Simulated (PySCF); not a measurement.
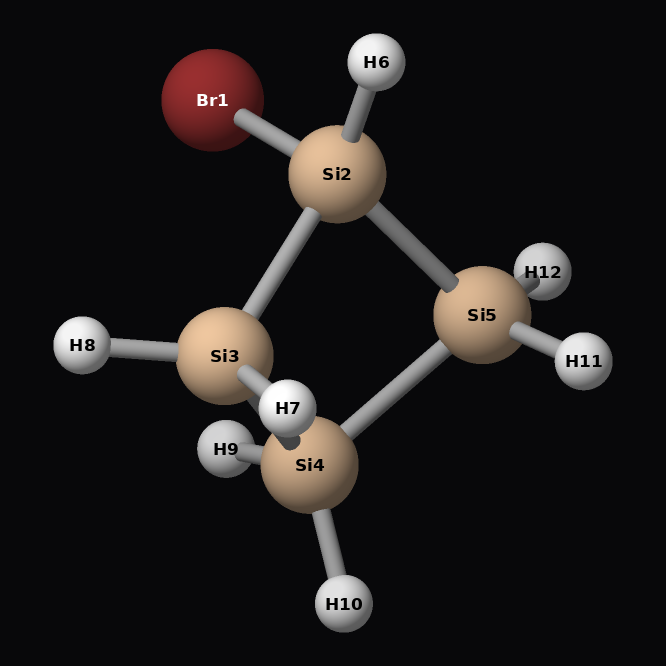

The computed structure is the end point of a PBE0-D3(BJ)/def2-SVP optimisation. No frequency run is at hand to confirm it as a minimum. Properties computed with delta-SCF UKS PBE, pcX-2 on the ionised atom, pcseg-1 elsewhere, spin-free X2C (PySCF 2.14.0).

Give the core-electron binding energies (to vacuum; p and d levels without spin–orbit splitting) of Si2 1s, Si2 2p, Si3 1s, Si3 2p, Si4 1s, Si4 2p.

| atom | level | binding energy (eV) |
| --- | --- | --- |
| Si2 | 1s | 1843.3 |
| Si2 | 2p | 106.4 |
| Si3 | 1s | 1842.6 |
| Si3 | 2p | 105.7 |
| Si4 | 1s | 1842.6 |
| Si4 | 2p | 105.7 |

The PySCF run behind this (12 atoms in its input) took 51 s (wall time) on one thread of Arm Neoverse N1, with a peak memory of 0.62 GiB. The host was shared with other jobs.
